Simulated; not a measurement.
**CH3AlF2···CH4: density, localisation and related maps**

Input

```
crystal:
  periodic: [false, false, false]
  atoms:
    - {symbol: Al, position_ang: [-1.124163, 0.307787, 0.438397]}
    - {symbol: C, position_ang: [1.602088, -0.188717, 0.789230]}
    - {symbol: C, position_ang: [-1.083679, -0.035480, -1.458578]}
    - {symbol: F, position_ang: [-1.023906, 1.840873, 1.040876]}
    - {symbol: H, position_ang: [0.873079, -0.915856, 1.162731]}
    - {symbol: F, position_ang: [-1.577393, -0.856473, 1.516584]}
    - {symbol: H, position_ang: [2.469379, -0.246749, 1.446242]}
    - {symbol: H, position_ang: [1.236809, 0.842659, 0.837638]}
    - {symbol: H, position_ang: [1.888334, -0.436685, -0.230951]}
    - {symbol: H, position_ang: [-0.417768, 0.657487, -1.977792]}
    - {symbol: H, position_ang: [-0.760967, -1.056539, -1.674452]}
    - {symbol: H, position_ang: [-2.081713, 0.087792, -1.889926]}
basis:
  gaussian: {orbitals: def2-TZVPP}
hamiltonian: {xc: pbe0, dispersion: d4}
output: {orbitals: {seedname: orbitals}}
```

Launched as:

```sh
dft run in.yaml --threads 8 --pin off --events-out ev --progress --plain --max-ram 19148MiB
```

The product side of a reaction path; geometry: PBE0-D4/def2-TZVP.

Computed with RKS PBE0-D4/def2-TZVPP.

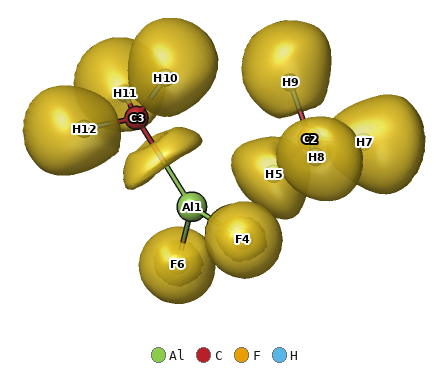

Figure 1. Isosurface of the ELF at 0.8 (yellow), seen at a tilt. Core shells and regions of very low density are left out.

> Identify the bonds, lone pairs and shells in this picture.

The ELF exceeds this value in one region between bonded Al–C atoms (shared pairs), seven regions around hydrogen nuclei and two regions wrapped around F (the valence shell of each).


C2···Al1 (2.79 Å): the ELF is about 0.20 at the midpoint. Al–F (1.65 Å): the ELF peaks at about 0.85 in the valence shell of F, 0.6 Å from its nucleus, and is about 0.40 at the midpoint.

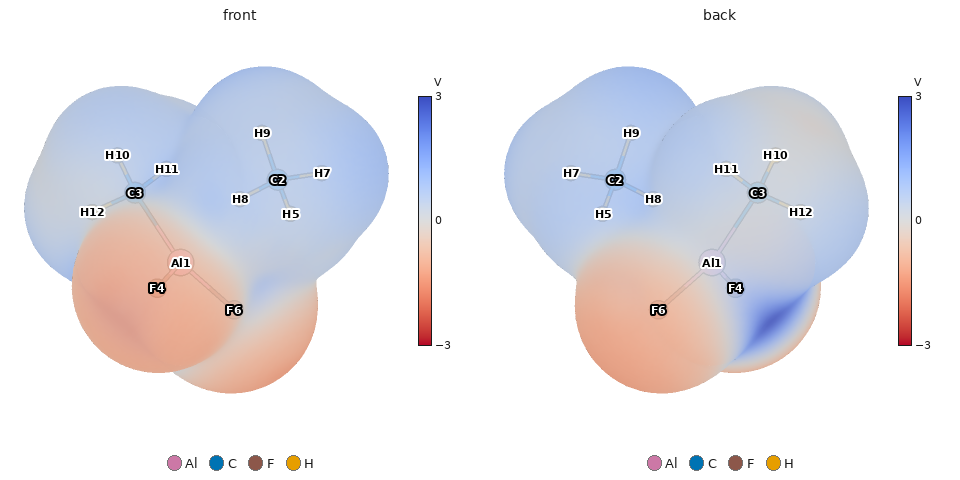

Figure 2. The electrostatic potential painted on the density surface at 0.001 e/bohr³, seen from the front and from behind; red is negative and blue positive.

> Describe the electrostatic potential map.

The most negative region (about −1.2 V) lies over F4 and F6, the most positive (about +2.3 V) over Al1.

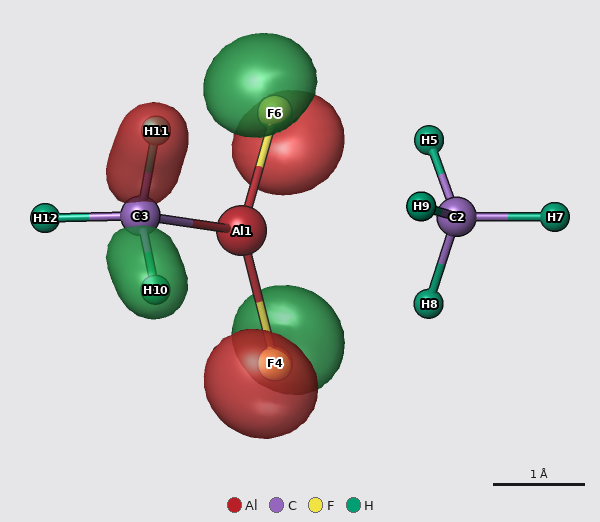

Figure 3. The HOMO−1 at ±0.2 Å⁻³ᐟ² (green and red are the two phases), seen from one side.

> Describe this orbital and give its energy.

By Hirshfeld shares it lies mainly on F4 (about 40 %), F6 (about 40 %) and C3 (about 10 %); largely a combination of lone pairs on F4 and F6. Its energy is −10.90 eV.

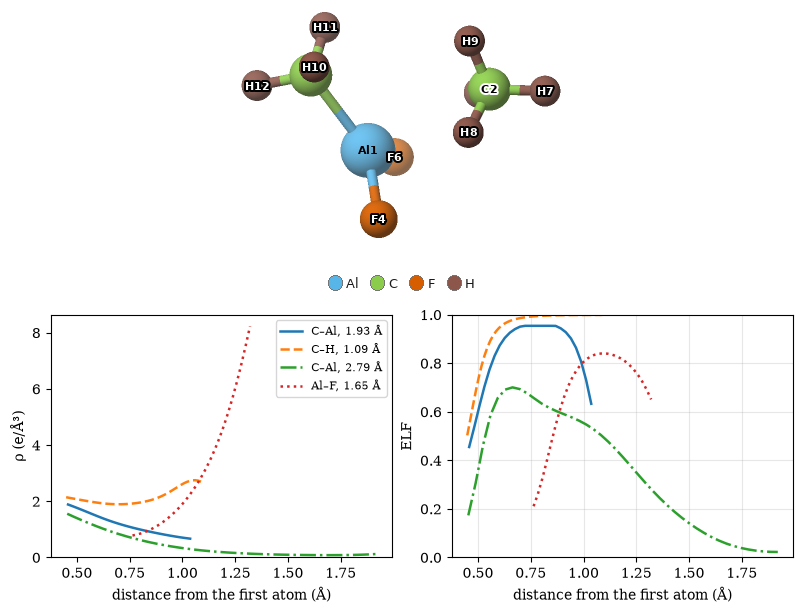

Figure 4. Electron density and electron localisation function along straight lines between neighbouring atoms. The curves leave out the atomic cores. The structure is drawn too.

> Compare the contacts.

C–Al (1.93 Å): the density is about 0.75 e/Å³ at the midpoint; the ELF peaks at about 0.95 in the valence shell of C, 0.7 Å from its nucleus, and is about 0.85 at the midpoint.
C–H (1.09 Å): ρ is about 2 e/Å³ halfway; the ELF climbs to about 1 towards the hydrogen, as it does in any bond to H; a covalent bond by its length.
C2···Al1 (2.79 Å): the density falls to about 0.08 e/Å³ on the way; the ELF is about 0.20 at the midpoint.
Al–F (1.65 Å): ρ is about 0.92 e/Å³ halfway; the ELF peaks at about 0.85 in the valence shell of F, 0.6 Å from its nucleus, and is about 0.40 at the midpoint.

The PBE0-D4/def2-TZVPP run behind this (12 atoms in its input) needed 1.7 s (wall time) on 8 threads of Arm Neoverse V1. The host was shared with other jobs. The program was a development build.
